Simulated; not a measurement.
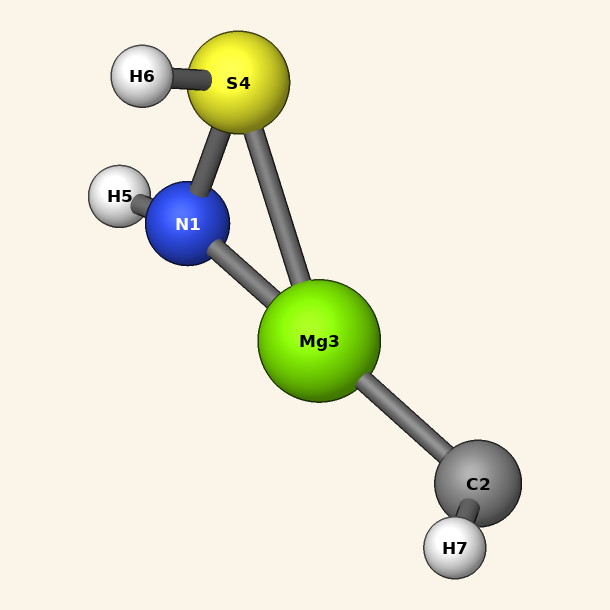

The questions are on Mulliken charges. The computed structure is the end point of a PBE0-D4/def2-TZVP optimisation. No frequency run is at hand to confirm it as a minimum. Properties computed with RKS PBE0-D4/def2-TZVP.

Give the Mulliken charges atom by atom.

```
atom  value (e)
  N1      −0.62
  C2      −0.42
 Mg3       0.68
  S4      −0.14
  H5       0.22
  H6       0.13
  H7       0.14
```

Mulliken values depend strongly on the basis set and can even reverse the polarity of a bond.

Cost: the PBE0-D4/def2-TZVP run behind this (7 atoms in its input) took 26 s of wall time on 2 threads of Intel Xeon Platinum 8375C. The host was shared with other jobs. The program was a development build.
